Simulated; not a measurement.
# Molecular dynamics, with input and output: GaNH6O (part 1 of 5)

System: GaNH6O.
Method: RKS PBE0-D4/def2-SVP.

It belongs to a series of runs on one base structure; here: dynamics from the highest image of the converged band. Figures and captions count atoms from 1; the log counts them from 0 in places.

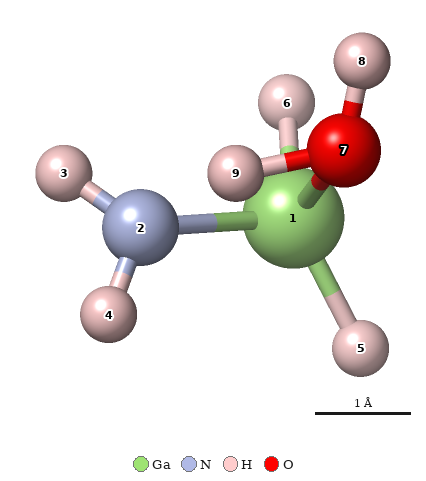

**Figure 1.** The input geometry (ball-and-stick view, seen at a tilt; atoms are numbered from 1 in the order of the input). Sticks mark near contacts.

**Input file**
```yaml
crystal:
  periodic: [false, false, false]
  atoms:
    - { symbol: Ga, position_ang: [-0.021356, 0.151327, 0.10376] }
    - { symbol: "N", position_ang: [-0.033712, 0.132019, 2.082436] }
    - { symbol: H, position_ang: [-0.785998, -0.362394, 2.557688] }
    - { symbol: H, position_ang: [0.834657, -0.064479, 2.576373] }
    - { symbol: H, position_ang: [1.406951, 0.018496, -0.515886] }
    - { symbol: H, position_ang: [-1.380266, -0.359297, -0.493947] }
    - { symbol: O, position_ang: [-0.272693, 2.067985, 0.709343] }
    - { symbol: H, position_ang: [-1.124689, 2.490338, 0.55348] }
    - { symbol: H, position_ang: [-0.252295, 1.426206, 1.679351] }
basis:
  gaussian: { orbitals: def2-SVP }
hamiltonian:
  xc: pbe0
  dispersion: d4
md:
  timestep: 0.5
  n_steps: 200
  ensemble: nve
  temperature: 100.0
  initial_velocities: maxwell_boltzmann
  seed: 6903
```

Launch command:
```bash
dft run input.yaml --threads 2 --pin off --max-ram 3072MiB --backend cpu --events-out ev --progress --plain --runs-dir out
```

**What the program printed**
```
Engine: dft, aarch64-unknown-linux-gnu
Functional definition: PBE0
  parameter a = 0.25
  parameter kappa = 0.804
  parameter beta = 0.06672455060314922
  exchange = (1 - a)*pbe_x(kappa = kappa, mu = beta*pi^2/3) + a*exact_x
  correlation = pbe_c(beta = beta)
966 factors; integrals over basis functions are off by at most 4.4e-4 eV
mean field evaluation 1: about -55985.8102 eV, gradient 6.3e1 eV
mean field evaluation 2: about -55975.9374 eV, gradient 9.2e1 eV
mean field evaluation 4: about -55992.9907 eV, gradient 2.5e0 eV
mean field evaluation 8: about -55993.0078 eV, gradient 5.1e-2 eV
mean field -55993.00777723 eV, -2057.7050823895 hartree, gradient 6.5e-5 eV, S^2 0.000000; 0 other end points of the search recorded, 0 dependent functions left out
the calculation of the forces begins
reference -55993.00780648 eV, -2057.7050834641 hartree; 26, 26 occupied and 64, 64 virtual orbitals, 966 factors
md step     0: t =     0.00 fs  T =   100.0 K  F+E_penalty+E_count = -55993.12497875 eV  E_kin = 0.090482 eV  conserved = -55993.03449675 eV  (24 SCF iters)
these checks for a lower state are left out or cut short: starts, cluster_reference, orbital_swaps, neighbouring_geometries, increment
966 factors; integrals over basis functions are off by at most 4.4e-4 eV
mean field evaluation 16: about -55993.0059 eV, gradient 6.0e-1 eV
mean field -55993.00669051 eV, -2057.7050424530 hartree, gradient 6.8e-6 eV, S^2 0.000000; 0 other end points of the search recorded, 0 dependent functions left out
the calculation of the forces begins
reference -55993.00671973 eV, -2057.7050435268 hartree; 26, 26 occupied and 64, 64 virtual orbitals, 966 factors
md step     1: t =     0.50 fs  T =    98.8 K  F+E_penalty+E_count = -55993.12388531 eV  E_kin = 0.089416 eV  conserved = -55993.03446927 eV  (24 SCF iters)
[... from here on the SCF iterations and repeated set-up lines of each step are left out, up to the last step ...]
md step     2: t =     1.00 fs  T =    95.8 K  F+E_penalty+E_count = -55993.12105076 eV  E_kin = 0.086646 eV  conserved = -55993.03440453 eV  (24 SCF iters)
md step     3: t =     1.50 fs  T =    91.9 K  F+E_penalty+E_count = -55993.11746681 eV  E_kin = 0.083133 eV  conserved = -55993.03433334 eV  (23 SCF iters)
md step     4: t =     2.00 fs  T =    88.3 K  F+E_penalty+E_count = -55993.11422486 eV  E_kin = 0.079934 eV  conserved = -55993.03429068 eV  (23 SCF iters)
md step     5: t =     2.50 fs  T =    85.9 K  F+E_penalty+E_count = -55993.11198292 eV  E_kin = 0.077688 eV  conserved = -55993.03429490 eV  (23 SCF iters)
md step     6: t =     3.00 fs  T =    84.4 K  F+E_penalty+E_count = -55993.11068633 eV  E_kin = 0.076350 eV  conserved = -55993.03433656 eV  (23 SCF iters)
md step     7: t =     3.50 fs  T =    83.2 K  F+E_penalty+E_count = -55993.10970844 eV  E_kin = 0.075323 eV  conserved = -55993.03438569 eV  (23 SCF iters)
md step     8: t =     4.00 fs  T =    81.7 K  F+E_penalty+E_count = -55993.10830366 eV  E_kin = 0.073892 eV  conserved = -55993.03441165 eV  (23 SCF iters)
md step     9: t =     4.50 fs  T =    79.2 K  F+E_penalty+E_count = -55993.10607783 eV  E_kin = 0.071678 eV  conserved = -55993.03440029 eV  (25 SCF iters)
md step    10: t =     5.00 fs  T =    76.1 K  F+E_penalty+E_count = -55993.10321134 eV  E_kin = 0.068852 eV  conserved = -55993.03435898 eV  (24 SCF iters)
md step    11: t =     5.50 fs  T =    73.0 K  F+E_penalty+E_count = -55993.10035118 eV  E_kin = 0.066041 eV  conserved = -55993.03430982 eV  (24 SCF iters)
md step    12: t =     6.00 fs  T =    70.7 K  F+E_penalty+E_count = -55993.09827028 eV  E_kin = 0.063992 eV  conserved = -55993.03427814 eV  (24 SCF iters)
md step    13: t =     6.50 fs  T =    69.8 K  F+E_penalty+E_count = -55993.09747490 eV  E_kin = 0.063194 eV  conserved = -55993.03428041 eV  (24 SCF iters)
md step    14: t =     7.00 fs  T =    70.3 K  F+E_penalty+E_count = -55993.09793590 eV  E_kin = 0.063616 eV  conserved = -55993.03432009 eV  (24 SCF iters)
md step    15: t =     7.50 fs  T =    71.5 K  F+E_penalty+E_count = -55993.09904175 eV  E_kin = 0.064658 eV  conserved = -55993.03438422 eV  (24 SCF iters)
md step    16: t =     8.00 fs  T =    72.2 K  F+E_penalty+E_count = -55993.09980384 eV  E_kin = 0.065356 eV  conserved = -55993.03444799 eV  (26 SCF iters)
md step    17: t =     8.50 fs  T =    71.6 K  F+E_penalty+E_count = -55993.09924652 eV  E_kin = 0.064763 eV  conserved = -55993.03448401 eV  (26 SCF iters)
md step    18: t =     9.00 fs  T =    68.9 K  F+E_penalty+E_count = -55993.09683510 eV  E_kin = 0.062361 eV  conserved = -55993.03447406 eV  (26 SCF iters)
md step    19: t =     9.50 fs  T =    64.5 K  F+E_penalty+E_count = -55993.09274905 eV  E_kin = 0.058328 eV  conserved = -55993.03442087 eV  (25 SCF iters)
md step    20: t =    10.00 fs  T =    59.1 K  F+E_penalty+E_count = -55993.08783638 eV  E_kin = 0.053488 eV  conserved = -55993.03434822 eV  (24 SCF iters)
md step    21: t =    10.50 fs  T =    54.1 K  F+E_penalty+E_count = -55993.08324038 eV  E_kin = 0.048950 eV  conserved = -55993.03428990 eV  (23 SCF iters)
md step    22: t =    11.00 fs  T =    50.4 K  F+E_penalty+E_count = -55993.07988212 eV  E_kin = 0.045612 eV  conserved = -55993.03426968 eV  (23 SCF iters)
md step    23: t =    11.50 fs  T =    48.4 K  F+E_penalty+E_count = -55993.07809645 eV  E_kin = 0.043809 eV  conserved = -55993.03428780 eV  (23 SCF iters)
md step    24: t =    12.00 fs  T =    47.9 K  F+E_penalty+E_count = -55993.07762295 eV  E_kin = 0.043299 eV  conserved = -55993.03432384 eV  (23 SCF iters)
md step    25: t =    12.50 fs  T =    48.1 K  F+E_penalty+E_count = -55993.07791321 eV  E_kin = 0.043561 eV  conserved = -55993.03435235 eV  (23 SCF iters)
md step    26: t =    13.00 fs  T =    48.8 K  F+E_penalty+E_count = -55993.07852180 eV  E_kin = 0.044163 eV  conserved = -55993.03435855 eV  (23 SCF iters)
md step    27: t =    13.50 fs  T =    49.7 K  F+E_penalty+E_count = -55993.07934127 eV  E_kin = 0.044997 eV  conserved = -55993.03434408 eV  (23 SCF iters)
md step    28: t =    14.00 fs  T =    51.1 K  F+E_penalty+E_count = -55993.08058399 eV  E_kin = 0.046261 eV  conserved = -55993.03432297 eV  (23 SCF iters)
md step    29: t =    14.50 fs  T =    53.3 K  F+E_penalty+E_count = -55993.08256988 eV  E_kin = 0.048258 eV  conserved = -55993.03431233 eV  (22 SCF iters)
md step    30: t =    15.00 fs  T =    56.5 K  F+E_penalty+E_count = -55993.08545945 eV  E_kin = 0.051136 eV  conserved = -55993.03432393 eV  (23 SCF iters)
md step    31: t =    15.50 fs  T =    60.5 K  F+E_penalty+E_count = -55993.08906631 eV  E_kin = 0.054707 eV  conserved = -55993.03435947 eV  (23 SCF iters)
md step    32: t =    16.00 fs  T =    64.6 K  F+E_penalty+E_count = -55993.09283240 eV  E_kin = 0.058424 eV  conserved = -55993.03440851 eV  (23 SCF iters)
md step    33: t =    16.50 fs  T =    68.0 K  F+E_penalty+E_count = -55993.09599043 eV  E_kin = 0.061538 eV  conserved = -55993.03445209 eV  (23 SCF iters)
md step    34: t =    17.00 fs  T =    70.1 K  F+E_penalty+E_count = -55993.09786461 eV  E_kin = 0.063395 eV  conserved = -55993.03446919 eV  (23 SCF iters)
md step    35: t =    17.50 fs  T =    70.5 K  F+E_penalty+E_count = -55993.09819813 eV  E_kin = 0.063751 eV  conserved = -55993.03444689 eV  (23 SCF iters)
md step    36: t =    18.00 fs  T =    69.6 K  F+E_penalty+E_count = -55993.09734798 eV  E_kin = 0.062959 eV  conserved = -55993.03438930 eV  (23 SCF iters)
md step    37: t =    18.50 fs  T =    68.4 K  F+E_penalty+E_count = -55993.09621297 eV  E_kin = 0.061894 eV  conserved = -55993.03431912 eV  (24 SCF iters)
md step    38: t =    19.00 fs  T =    68.1 K  F+E_penalty+E_count = -55993.09588113 eV  E_kin = 0.061614 eV  conserved = -55993.03426724 eV  (25 SCF iters)
md step    39: t =    19.50 fs  T =    69.5 K  F+E_penalty+E_count = -55993.09715688 eV  E_kin = 0.062901 eV  conserved = -55993.03425550 eV  (23 SCF iters)
md step    40: t =    20.00 fs  T =    72.9 K  F+E_penalty+E_count = -55993.10022720 eV  E_kin = 0.065943 eV  conserved = -55993.03428462 eV  (23 SCF iters)
md step    41: t =    20.50 fs  T =    77.7 K  F+E_penalty+E_count = -55993.10464818 eV  E_kin = 0.070312 eV  conserved = -55993.03433621 eV  (25 SCF iters)
md step    42: t =    21.00 fs  T =    83.2 K  F+E_penalty+E_count = -55993.10962475 eV  E_kin = 0.075239 eV  conserved = -55993.03438595 eV  (23 SCF iters)
md step    43: t =    21.50 fs  T =    88.4 K  F+E_penalty+E_count = -55993.11438650 eV  E_kin = 0.079969 eV  conserved = -55993.03441725 eV  (23 SCF iters)
md step    44: t =    22.00 fs  T =    92.9 K  F+E_penalty+E_count = -55993.11845329 eV  E_kin = 0.084027 eV  conserved = -55993.03442609 eV  (23 SCF iters)
md step    45: t =    22.50 fs  T =    96.5 K  F+E_penalty+E_count = -55993.12170596 eV  E_kin = 0.087288 eV  conserved = -55993.03441806 eV  (23 SCF iters)
md step    46: t =    23.00 fs  T =    99.4 K  F+E_penalty+E_count = -55993.12430157 eV  E_kin = 0.089899 eV  conserved = -55993.03440239 eV  (23 SCF iters)
md step    47: t =    23.50 fs  T =   101.8 K  F+E_penalty+E_count = -55993.12652418 eV  E_kin = 0.092137 eV  conserved = -55993.03438732 eV  (23 SCF iters)
md step    48: t =    24.00 fs  T =   104.2 K  F+E_penalty+E_count = -55993.12864562 eV  E_kin = 0.094267 eV  conserved = -55993.03437830 eV  (23 SCF iters)
md step    49: t =    24.50 fs  T =   106.6 K  F+E_penalty+E_count = -55993.13083283 eV  E_kin = 0.096455 eV  conserved = -55993.03437744 eV  (23 SCF iters)
md step    50: t =    25.00 fs  T =   109.1 K  F+E_penalty+E_count = -55993.13311599 eV  E_kin = 0.098733 eV  conserved = -55993.03438251 eV  (23 SCF iters)
md step    51: t =    25.50 fs  T =   111.7 K  F+E_penalty+E_count = -55993.13542536 eV  E_kin = 0.101038 eV  conserved = -55993.03438781 eV  (23 SCF iters)
md step    52: t =    26.00 fs  T =   114.2 K  F+E_penalty+E_count = -55993.13768442 eV  E_kin = 0.103297 eV  conserved = -55993.03438732 eV  (23 SCF iters)
md step    53: t =    26.50 fs  T =   116.6 K  F+E_penalty+E_count = -55993.13990521 eV  E_kin = 0.105525 eV  conserved = -55993.03437989 eV  (23 SCF iters)
md step    54: t =    27.00 fs  T =   119.2 K  F+E_penalty+E_count = -55993.14219975 eV  E_kin = 0.107827 eV  conserved = -55993.03437325 eV  (23 SCF iters)
md step    55: t =    27.50 fs  T =   121.9 K  F+E_penalty+E_count = -55993.14465710 eV  E_kin = 0.110277 eV  conserved = -55993.03437962 eV  (23 SCF iters)
md step    56: t =    28.00 fs  T =   124.6 K  F+E_penalty+E_count = -55993.14715935 eV  E_kin = 0.112755 eV  conserved = -55993.03440461 eV  (23 SCF iters)
md step    57: t =    28.50 fs  T =   127.0 K  F+E_penalty+E_count = -55993.14930781 eV  E_kin = 0.114870 eV  conserved = -55993.03443779 eV  (23 SCF iters)
md step    58: t =    29.00 fs  T =   128.3 K  F+E_penalty+E_count = -55993.15058505 eV  E_kin = 0.116128 eV  conserved = -55993.03445735 eV  (23 SCF iters)
md step    59: t =    29.50 fs  T =   128.5 K  F+E_penalty+E_count = -55993.15068458 eV  E_kin = 0.116239 eV  conserved = -55993.03444548 eV  (23 SCF iters)
md step    60: t =    30.00 fs  T =   127.5 K  F+E_penalty+E_count = -55993.14978585 eV  E_kin = 0.115386 eV  conserved = -55993.03440028 eV  (23 SCF iters)
md step    61: t =    30.50 fs  T =   126.3 K  F+E_penalty+E_count = -55993.14858335 eV  E_kin = 0.114245 eV  conserved = -55993.03433825 eV  (23 SCF iters)
md step    62: t =    31.00 fs  T =   125.7 K  F+E_penalty+E_count = -55993.14803758 eV  E_kin = 0.113753 eV  conserved = -55993.03428493 eV  (23 SCF iters)
md step    63: t =    31.50 fs  T =   126.8 K  F+E_penalty+E_count = -55993.14897825 eV  E_kin = 0.114715 eV  conserved = -55993.03426350 eV  (25 SCF iters)
md step    64: t =    32.00 fs  T =   129.8 K  F+E_penalty+E_count = -55993.15173840 eV  E_kin = 0.117452 eV  conserved = -55993.03428647 eV  (23 SCF iters)
md step    65: t =    32.50 fs  T =   134.4 K  F+E_penalty+E_count = -55993.15595833 eV  E_kin = 0.121607 eV  conserved = -55993.03435121 eV  (23 SCF iters)
md step    66: t =    33.00 fs  T =   139.5 K  F+E_penalty+E_count = -55993.16062956 eV  E_kin = 0.126190 eV  conserved = -55993.03443992 eV  (24 SCF iters)
md step    67: t =    33.50 fs  T =   143.5 K  F+E_penalty+E_count = -55993.16438278 eV  E_kin = 0.129860 eV  conserved = -55993.03452280 eV  (24 SCF iters)
md step    68: t =    34.00 fs  T =   145.2 K  F+E_penalty+E_count = -55993.16596271 eV  E_kin = 0.131397 eV  conserved = -55993.03456571 eV  (26 SCF iters)
md step    69: t =    34.50 fs  T =   143.9 K  F+E_penalty+E_count = -55993.16475655 eV  E_kin = 0.130212 eV  conserved = -55993.03454421 eV  (26 SCF iters)
md step    70: t =    35.00 fs  T =   140.0 K  F+E_penalty+E_count = -55993.16116082 eV  E_kin = 0.126702 eV  conserved = -55993.03445842 eV  (24 SCF iters)
md step    71: t =    35.50 fs  T =   135.1 K  F+E_penalty+E_count = -55993.15655842 eV  E_kin = 0.122218 eV  conserved = -55993.03433999 eV  (24 SCF iters)
md step    72: t =    36.00 fs  T =   131.0 K  F+E_penalty+E_count = -55993.15280933 eV  E_kin = 0.118567 eV  conserved = -55993.03424272 eV  (23 SCF iters)
md step    73: t =    36.50 fs  T =   129.5 K  F+E_penalty+E_count = -55993.15142466 eV  E_kin = 0.117211 eV  conserved = -55993.03421379 eV  (23 SCF iters)
md step    74: t =    37.00 fs  T =   131.1 K  F+E_penalty+E_count = -55993.15285097 eV  E_kin = 0.118585 eV  conserved = -55993.03426560 eV  (23 SCF iters)
md step    75: t =    37.50 fs  T =   134.7 K  F+E_penalty+E_count = -55993.15628644 eV  E_kin = 0.121918 eV  conserved = -55993.03436794 eV  (23 SCF iters)
md step    76: t =    38.00 fs  T =   138.9 K  F+E_penalty+E_count = -55993.16014050 eV  E_kin = 0.125673 eV  conserved = -55993.03446766 eV  (23 SCF iters)
md step    77: t =    38.50 fs  T =   141.8 K  F+E_penalty+E_count = -55993.16284662 eV  E_kin = 0.128327 eV  conserved = -55993.03451979 eV  (23 SCF iters)
md step    78: t =    39.00 fs  T =   142.6 K  F+E_penalty+E_count = -55993.16355960 eV  E_kin = 0.129051 eV  conserved = -55993.03450905 eV  (23 SCF iters)
md step    79: t =    39.50 fs  T =   141.4 K  F+E_penalty+E_count = -55993.16240735 eV  E_kin = 0.127957 eV  conserved = -55993.03445043 eV  (23 SCF iters)
md step    80: t =    40.00 fs  T =   139.1 K  F+E_penalty+E_count = -55993.16027043 eV  E_kin = 0.125894 eV  conserved = -55993.03437663 eV  (23 SCF iters)
md step    81: t =    40.50 fs  T =   137.0 K  F+E_penalty+E_count = -55993.15828696 eV  E_kin = 0.123967 eV  conserved = -55993.03431947 eV  (23 SCF iters)
md step    82: t =    41.00 fs  T =   136.0 K  F+E_penalty+E_count = -55993.15735116 eV  E_kin = 0.123052 eV  conserved = -55993.03429899 eV  (23 SCF iters)
md step    83: t =    41.50 fs  T =   136.5 K  F+E_penalty+E_count = -55993.15779371 eV  E_kin = 0.123475 eV  conserved = -55993.03431863 eV  (23 SCF iters)
md step    84: t =    42.00 fs  T =   138.1 K  F+E_penalty+E_count = -55993.15932174 eV  E_kin = 0.124955 eV  conserved = -55993.03436704 eV  (23 SCF iters)
md step    85: t =    42.50 fs  T =   140.1 K  F+E_penalty+E_count = -55993.16119442 eV  E_kin = 0.126771 eV  conserved = -55993.03442379 eV  (25 SCF iters)
md step    86: t =    43.00 fs  T =   141.5 K  F+E_penalty+E_count = -55993.16254243 eV  E_kin = 0.128074 eV  conserved = -55993.03446813 eV  (23 SCF iters)
md step    87: t =    43.50 fs  T =   141.7 K  F+E_penalty+E_count = -55993.16269840 eV  E_kin = 0.128212 eV  conserved = -55993.03448612 eV  (23 SCF iters)
md step    88: t =    44.00 fs  T =   140.3 K  F+E_penalty+E_count = -55993.16141389 eV  E_kin = 0.126938 eV  conserved = -55993.03447553 eV  (23 SCF iters)
md step    89: t =    44.50 fs  T =   137.5 K  F+E_penalty+E_count = -55993.15889476 eV  E_kin = 0.124452 eV  conserved = -55993.03444284 eV  (24 SCF iters)
md step    90: t =    45.00 fs  T =   134.1 K  F+E_penalty+E_count = -55993.15569225 eV  E_kin = 0.121293 eV  conserved = -55993.03439889 eV  (24 SCF iters)
md step    91: t =    45.50 fs  T =   130.6 K  F+E_penalty+E_count = -55993.15253361 eV  E_kin = 0.118180 eV  conserved = -55993.03435328 eV  (24 SCF iters)
md step    92: t =    46.00 fs  T =   128.0 K  F+E_penalty+E_count = -55993.15015053 eV  E_kin = 0.115832 eV  conserved = -55993.03431864 eV  (23 SCF iters)
md step    93: t =    46.50 fs  T =   126.8 K  F+E_penalty+E_count = -55993.14907619 eV  E_kin = 0.114766 eV  conserved = -55993.03430997 eV  (23 SCF iters)
md step    94: t =    47.00 fs  T =   127.2 K  F+E_penalty+E_count = -55993.14942299 eV  E_kin = 0.115087 eV  conserved = -55993.03433607 eV  (23 SCF iters)
md step    95: t =    47.50 fs  T =   128.6 K  F+E_penalty+E_count = -55993.15076528 eV  E_kin = 0.116376 eV  conserved = -55993.03438880 eV  (23 SCF iters)
md step    96: t =    48.00 fs  T =   130.2 K  F+E_penalty+E_count = -55993.15227261 eV  E_kin = 0.117828 eV  conserved = -55993.03444439 eV  (23 SCF iters)
md step    97: t =    48.50 fs  T =   131.1 K  F+E_penalty+E_count = -55993.15306813 eV  E_kin = 0.118589 eV  conserved = -55993.03447868 eV  (23 SCF iters)
md step    98: t =    49.00 fs  T =   130.5 K  F+E_penalty+E_count = -55993.15259616 eV  E_kin = 0.118115 eV  conserved = -55993.03448142 eV  (23 SCF iters)
md step    99: t =    49.50 fs  T =   128.6 K  F+E_penalty+E_count = -55993.15078630 eV  E_kin = 0.116328 eV  conserved = -55993.03445843 eV  (23 SCF iters)
md step   100: t =    50.00 fs  T =   125.5 K  F+E_penalty+E_count = -55993.14797446 eV  E_kin = 0.113551 eV  conserved = -55993.03442352 eV  (23 SCF iters)
md step   101: t =    50.50 fs  T =   121.9 K  F+E_penalty+E_count = -55993.14469983 eV  E_kin = 0.110311 eV  conserved = -55993.03438838 eV  (23 SCF iters)
md step   102: t =    51.00 fs  T =   118.4 K  F+E_penalty+E_count = -55993.14152211 eV  E_kin = 0.107163 eV  conserved = -55993.03435904 eV  (23 SCF iters)
md step   103: t =    51.50 fs  T =   115.6 K  F+E_penalty+E_count = -55993.13891550 eV  E_kin = 0.104576 eV  conserved = -55993.03433920 eV  (23 SCF iters)
md step   104: t =    52.00 fs  T =   113.7 K  F+E_penalty+E_count = -55993.13719859 eV  E_kin = 0.102864 eV  conserved = -55993.03433474 eV  (23 SCF iters)
md step   105: t =    52.50 fs  T =   112.8 K  F+E_penalty+E_count = -55993.13643646 eV  E_kin = 0.102082 eV  conserved = -55993.03435408 eV  (24 SCF iters)
md step   106: t =    53.00 fs  T =   112.6 K  F+E_penalty+E_count = -55993.13632069 eV  E_kin = 0.101921 eV  conserved = -55993.03440006 eV  (24 SCF iters)
md step   107: t =    53.50 fs  T =   112.4 K  F+E_penalty+E_count = -55993.13614740 eV  E_kin = 0.101689 eV  conserved = -55993.03445840 eV  (25 SCF iters)
md step   108: t =    54.00 fs  T =   111.1 K  F+E_penalty+E_count = -55993.13504933 eV  E_kin = 0.100552 eV  conserved = -55993.03449703 eV  (26 SCF iters)
md step   109: t =    54.50 fs  T =   108.3 K  F+E_penalty+E_count = -55993.13248620 eV  E_kin = 0.098003 eV  conserved = -55993.03448282 eV  (26 SCF iters)
md step   110: t =    55.00 fs  T =   104.2 K  F+E_penalty+E_count = -55993.12872837 eV  E_kin = 0.094318 eV  conserved = -55993.03440998 eV  (23 SCF iters)
md step   111: t =    55.50 fs  T =   100.1 K  F+E_penalty+E_count = -55993.12491856 eV  E_kin = 0.090603 eV  conserved = -55993.03431510 eV  (23 SCF iters)
```

The PBE0-D4/def2-SVP dynamics run behind this (9 atoms in its input) took 6.4 min on 2 threads of Arm Neoverse V1, with a peak memory of 0.18 GiB. The host was shared, and the program was a development build.
